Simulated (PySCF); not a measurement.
```xyz
11
charge 0, multiplicity 1
O     2.5199   -0.3914    0.3314
S     1.2561    0.2680    0.6496
C     0.1921    0.5602   -0.9460
C    -0.8029   -0.5073   -0.5697
F    -2.0511    0.0509   -0.1448
C    -0.0346   -1.0247    0.7662
H    -0.2803    1.5947   -0.8790
H     0.4198    0.3666   -1.9916
H    -1.2322   -1.3023   -1.2517
H     0.0536   -2.0619    0.7961
H    -0.6984   -0.7266    1.5865
```

Geometry: a frame of a GFN2-xTB molecular-dynamics simulation, not a minimum.

What structure does this define?

Formula C₃H₅FOS. As SMILES it reads `O=[S@]1C[C@H](F)C1`. Independent rings (smallest set): 1 of 4 members. Among its groups: sulfoxide, C–F bond. Coordination, clear cases only: 1 S trigonal pyramidal.

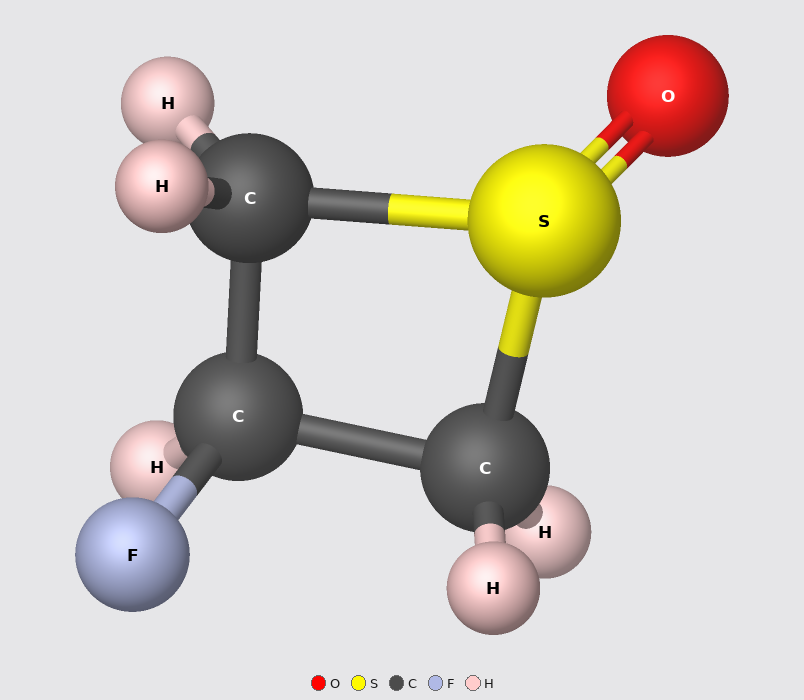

The PBE0/pcSseg-1 NMR shielding run behind this (11 atoms in its input) took 26 s (wall time) on one thread (processor not recorded).
